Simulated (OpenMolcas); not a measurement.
# A workflow on triplet AlH

We compute a series of 9 runs (ROHF/3-21G, CASSCF(4,5)/3-21G, CASPT2(4,5)/3-21G, CASPT2[IPEA 0](4,5)/3-21G, SC-NEVPT2(4,5)/3-21G, PC-NEVPT2(4,5)/3-21G, MC-PDFT[tPBE](4,5)/3-21G, MRCI(4,5)/3-21G, and more) of triplet AlH. 

The calculation is run with OpenMolcas 26.06.

### Step 1. The system as given

AlH: 2 atoms, total charge 0, spin state triplet. As SMILES of the parent species, `[AlH]`. Geometry: relaxed at PBE0-D4/def2-TZVP. That shape belongs to the parent species and isn't relaxed for this state.

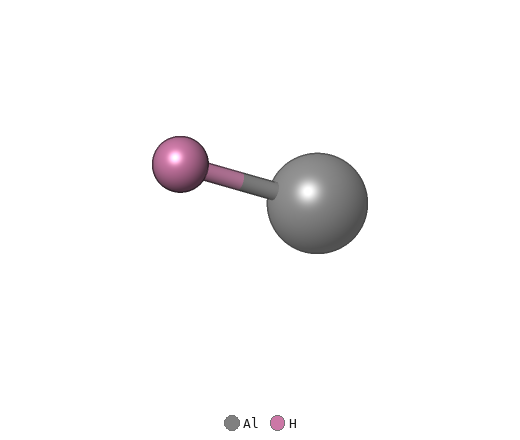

The structure, seen from a chosen angle (aluminium grey, hydrogen pink).

### Step 2. A single-point energy at ROHF/3-21G (run 1)

The input, step1.input:

```
* AlH Hartree-Fock
&GATEWAY
BasLib
$CurrDir
BasisSet
Al.3-21G....
Al1 0.000000 0.000000 -0.025640 angstrom
End of Basis
BasisSet
H.3-21G....
H2 0.000000 0.000000 1.639110 angstrom
End of Basis
&SEWARD
&SCF
UHF
Spin
3
PrOrbitals
1 1
&RASSCF
FileOrb
$Project.UnaOrb
Spin
3
Nactel
2 0 0
Inactive
6
Ras2
2
OutOrbitals
Canonical
OrbListing
Nothing
```

The basis set 3-21G is read from a file made from the Basis Set Exchange's data (not shown).

Command:

```sh
$ export MOLCAS_MEM=1860
$ pymolcas step1.input > step1.log
```

What it wrote:

```text
--- Start Module: gateway ---
[...]
--- Stop Module: gateway /rc=_RC_ALL_IS_WELL_ ---
[...]
      Basis functions           15
[...]
--- Start Module: scf ---
[...]
       Convergence after  21 Iterations
[...]
::    Total SCF energy                               -241.0805849080
[...]
      Total spin, S                                     1.0019204180
[...]
--- Stop Module: scf /rc=_RC_ALL_IS_WELL_ ---
[...]
--- Start Module: rasscf ---
[...]
      Number of active orbitals                  2
[...]
      Spin quantum number                      1.0
[...]
      Active orbitals                            2
[...]
      Number of CSFs                             1
[...]
      Number of root(s) required                 1
[...]
      Convergence after 10 iterations
[...]
      printout of CI-coefficients larger than  0.05 for root  1
      energy=    -241.079744
      conf/sym  11     Coeff  Weight
             1  uu   1.00000 1.00000
      Natural orbitals and occupation numbers for root  1
      sym 1:   1.000000   1.000000
      ************************************************************************************************************************
      *                                                    Final results                                                     *
[...]
::    RASSCF root number  1 Total energy:   -241.07974367
[...]
      Total electronic charge=   14.000000
      Total            charge=   -0.000000
[...]
      Dipole Moment (debye):
      Origin of the operator (angstrom)=    0.0000    0.0000    0.0343
                   X=  1.6304E-15               Y= -8.8807E-16               Z= -1.1465E+00           Total=  1.1465E+00
      Quadrupole Moment (debye*angstrom):
[...]
--- Stop Module: rasscf /rc=_RC_ALL_IS_WELL_ ---
[...]
```

Run time: 3.6 s. Hardware: 1 thread of Intel Xeon Platinum 8259CL at 2.50GHz (Skylake/Cascade Lake), shared host; peak memory 0.37 GiB.

### Step 3. The energy at CASSCF(4,5)/3-21G (run 2)

The input, step2.inp:

```
&GATEWAY
  BASLIB = $CurrDir
  BASISSET
  Al.3-21G....
  Al1 0.000000 0.000000 -0.025640 angstrom
  End of Basis
  BASISSET
  H.3-21G....
  H2 0.000000 0.000000 1.639110 angstrom
  End of Basis

&SEWARD

&RASSCF
  FILEORB = $CurrDir/step1.RasOrb
  SPIN = 3
  NACTEL = 4 0 0
  INACTIVE = 5
  RAS2 = 5
  ORBLISTING = Nothing
```

The basis set 3-21G is read from a file made from the Basis Set Exchange's data (not shown).

Command:

```sh
$ export MOLCAS_MEM=1860
$ pymolcas step2.inp > step2.log
```

What it wrote:

```text
--- Start Module: gateway ---
[...]
--- Stop Module: gateway /rc=_RC_ALL_IS_WELL_ ---
--- Start Module: seward ---
[...]
      Basis functions           15
--- Stop Module: seward /rc=_RC_ALL_IS_WELL_ ---
[...]
--- Start Module: rasscf ---
[...]
      Number of active orbitals                  5
[...]
      Spin quantum number                      1.0
[...]
      Active orbitals                            5
[...]
      Number of CSFs                            45
[...]
      Number of root(s) required                 1
[...]
      Convergence after 11 iterations
[...]
      printout of CI-coefficients larger than  0.05 for root  1
      energy=    -241.102741
      conf/sym  11111     Coeff  Weight
             1  2uu00  -0.98437 0.96899
            11  udu0u  -0.07630 0.00582
            13  02u0u   0.06487 0.00421
            15  uud0u  -0.05892 0.00347
            32  u0u20   0.06735 0.00454
            39  0uu02   0.08686 0.00754
      Natural orbitals and occupation numbers for root  1
      sym 1:   1.954688   0.997449   1.000000   0.014396   0.033466
      ************************************************************************************************************************
      *                                                    Final results                                                     *
[...]
::    RASSCF root number  1 Total energy:   -241.10274075
[...]
      Total electronic charge=   14.000000
      Total            charge=   -0.000000
[...]
      Dipole Moment (debye):
      Origin of the operator (angstrom)=    0.0000    0.0000    0.0343
                   X=  4.7094E-15               Y=  4.5384E-15               Z= -7.3970E-01           Total=  7.3970E-01
      Quadrupole Moment (debye*angstrom):
[...]
--- Stop Module: rasscf /rc=_RC_ALL_IS_WELL_ ---
[...]
```

Wall time 2.8 s (1 thread of Intel Xeon Platinum 8259CL at 2.50GHz (Skylake/Cascade Lake), shared host); peak memory 0.37 GiB.

Runs 3 to 4 aren't shown in full; the table further down has their settings and results.

### Step 4. A single-point energy at SC-NEVPT2(4,5)/3-21G (run 5)

The input, step5.input:

```
&GATEWAY
 BasLib
 $CurrDir
 BasisSet
 Al.3-21G....
 Al1 0.000000 0.000000 -0.025640 angstrom
 End of Basis
 BasisSet
 H.3-21G....
 H2 0.000000 0.000000 1.639110 angstrom
 End of Basis

&SEWARD

&RASSCF
 FileOrb
 $CurrDir/step2.RasOrb
 Spin
 3
 Nactel
 4 0 0
 Inactive
 5
 Ras2
 5
 OrbListing
 Nothing

&CASPT2
 SC-NEVPT2
 Frozen
 5
```

The basis set 3-21G is read from a file made from the Basis Set Exchange's data (not shown).

Command:

```sh
$ export MOLCAS_MEM=1860
$ pymolcas step5.input > step5.log
```

What it wrote:

```text
--- Start Module: gateway ---
[...]
--- Stop Module: gateway /rc=_RC_ALL_IS_WELL_ ---
[...]
      Basis functions           15
[...]
--- Start Module: rasscf ---
[...]
      Number of active orbitals                  5
[...]
      Spin quantum number                      1.0
[...]
      Active orbitals                            5
[...]
      Number of CSFs                            45
[...]
      Number of root(s) required                 1
[...]
      Convergence after  4 iterations
[...]
      printout of CI-coefficients larger than  0.05 for root  1
      energy=    -241.102741
      conf/sym  11111     Coeff  Weight
             1  2uu00  -0.98437 0.96899
            11  udu0u  -0.07630 0.00582
            13  02u0u   0.06487 0.00421
            15  uud0u  -0.05892 0.00347
            32  u0u20   0.06735 0.00454
            39  0uu02   0.08686 0.00754
      Natural orbitals and occupation numbers for root  1
      sym 1:   1.954688   0.997449   1.000000   0.014396   0.033466
      ************************************************************************************************************************
      *                                                    Final results                                                     *
[...]
::    RASSCF root number  1 Total energy:   -241.10274075
[...]
      Total electronic charge=   14.000000
      Total            charge=   -0.000000
[...]
      Dipole Moment (debye):
      Origin of the operator (angstrom)=    0.0000    0.0000    0.0343
                   X=  2.2930E-14               Y= -5.3300E-14               Z= -7.3970E-01           Total=  7.3970E-01
      Quadrupole Moment (debye*angstrom):
[...]
--- Stop Module: rasscf /rc=_RC_ALL_IS_WELL_ ---
--- Start Module: caspt2 ---
[...]
 ###    WARNING: User changed nr of frozen orbitals.                         ###
 ###############################################################################
[...]
      E2 (Variational):          -0.0048836983
[...]
      E2 (Variational):          -0.0048023716
      Total energy:            -241.1075431263
[...]
      Reference weight:           0.99703
[...]
::    SC-NEVPT2 Root  1     Total energy:   -241.10754313
[...]
--- Stop Module: caspt2 /rc=_RC_ALL_IS_WELL_ ---
[...]
```

Wall time 2.5 s (1 thread of Intel Xeon Platinum 8259CL at 2.50GHz (Skylake/Cascade Lake), shared host); peak memory 0.37 GiB.

Runs 6 to 8 aren't shown in full; the table further down has their settings and results.

### Step 5. The energy at MRACPF(4,5)/3-21G (run 9)

The input, step9.input:

```
>>> EXPORT MOLCAS_PRINT=2

&GATEWAY
 BasLib=$CurrDir
 BasisSet
 Al.3-21G....
 Al1 0.000000 0.000000 -0.025640 angstrom
 End of Basis
 BasisSet
 H.3-21G....
 H2 0.000000 0.000000 1.639110 angstrom
 End of Basis

&SEWARD

&RASSCF
 FileOrb=$CurrDir/step2.RasOrb
 Spin=3
 Nactel=4 0 0
 Inactive=5
 Ras2=5
 OrbListing=Nothing

&MOTRA
 LumOrb
 Frozen=5

&GUGA
 Electrons=4
 Spin=3
 Inactive=0
 Active=5
 CIAll=1

&MRCI
 ACPF
```

The basis set 3-21G is read from a file made from the Basis Set Exchange's data (not shown).

Command:

```sh
$ export MOLCAS_MEM=1860
$ pymolcas step9.input > step9.log
```

What it wrote:

```text
--- Start Module: gateway ---
[...]
--- Stop Module: gateway /rc=_RC_ALL_IS_WELL_ ---
[...]
      Basis functions           15
[...]
      Number of active orbitals                  5
[...]
      Spin quantum number                      1.0
[...]
      Active orbitals                            5
[...]
      Number of CSFs                            45
[...]
      Number of root(s) required                 1
[...]
      Convergence after  4 iterations
[...]
      printout of CI-coefficients larger than  0.05 for root  1
      energy=    -241.102741
      conf/sym  11111     Coeff  Weight
             1  2uu00  -0.98437 0.96899
            11  udu0u  -0.07630 0.00582
            13  02u0u   0.06487 0.00421
            15  uud0u  -0.05892 0.00347
            32  u0u20   0.06735 0.00454
            39  0uu02   0.08686 0.00754
      Natural orbitals and occupation numbers for root  1
      sym 1:   1.954688   0.997449   1.000000   0.014396   0.033466
      ************************************************************************************************************************
      *                                                    Final results                                                     *
[...]
::    RASSCF root number  1 Total energy:   -241.10274075
[...]
      Dipole Moment (debye):
      Origin of the operator (angstrom)=    0.0000    0.0000    0.0343
                   X=  2.2930E-14               Y= -5.3300E-14               Z= -7.3970E-01           Total=  7.3970E-01
      Quadrupole Moment (debye*angstrom):
[...]
      *** WARNING: Default frozen orbitals is overwritten by user input.
      *** Default values:   2
[...]
--- Start Module: guga ---
[...]
--- Stop Module: guga /rc=_RC_ALL_IS_WELL_ ---
--- Start Module: mrci ---
[...]
       USE THE DEFAULT ACPF G-VALUE GFAC=  0.50000000000000000
[...]
    MR ACPF CALCULATION.
[...]
            REFERENCE CI ENERGY:  -241.10274075
[...]
        ACPF CORRELATION ENERGY:    -0.00762606
                    ACPF ENERGY:  -241.11036681
[...]
      Total electronic charge=   14.000000
      Total            charge=   -0.000000
[...]
  ACPF State   1     Total energy:   -241.11036681
[...]
--- Stop Module: mrci /rc=_RC_ALL_IS_WELL_ ---
[...]
```

Wall time 2.7 s (1 thread of Intel Xeon Platinum 8259CL at 2.50GHz (Skylake/Cascade Lake), shared host); peak memory 0.37 GiB.

### Step 6. All runs side by side

```tsv
run	level	active rule	inactive	energy (Eh)	dipole moment (D) of the reference	wall time
1	ROHF/3-21G	–	–	-241.079744	1.15	3.6 s
2	CASSCF(4,5)/3-21G	full valence	5	-241.102741	0.74	2.8 s
3	CASPT2(4,5)/3-21G	full valence	5	-241.108010	0.74	2.4 s
4	CASPT2[IPEA 0](4,5)/3-21G	full valence	5	-241.108668	0.74	2.8 s
5	SC-NEVPT2(4,5)/3-21G	full valence	5	-241.107543	0.74	2.5 s
6	PC-NEVPT2(4,5)/3-21G	full valence	5	-241.107624	0.74	2.3 s
7	MC-PDFT[tPBE](4,5)/3-21G	full valence	5	-241.416223	0.74	2.5 s
8	MRCI(4,5)/3-21G	full valence	5	-241.110337	0.74	2.7 s
9	MRACPF(4,5)/3-21G	full valence	5	-241.110367	0.74	2.7 s
```

### Step 7. Outcome

| quantity | value |
| --- | --- |
| run 9, MRACPF(4,5)/3-21G: total energy | -241.11037 Eh |
| run 9, MRACPF(4,5)/3-21G: dipole moment (CASSCF density) | 0.74 D |

**Reading.** Below the ROHF energy at the same shape and in the same basis (3-21G): CASSCF(4,5) -23.0 mEh; CASPT2(4,5) -28.3 mEh; CASPT2[IPEA 0](4,5) -28.9 mEh; SC-NEVPT2(4,5) -27.8 mEh; PC-NEVPT2(4,5) -27.9 mEh; MRCI(4,5) -30.6 mEh. Active-space methods hold only the correlation inside their space unless a perturbation or CI step follows. All runs together took 24 s, the longest 3.6 s.
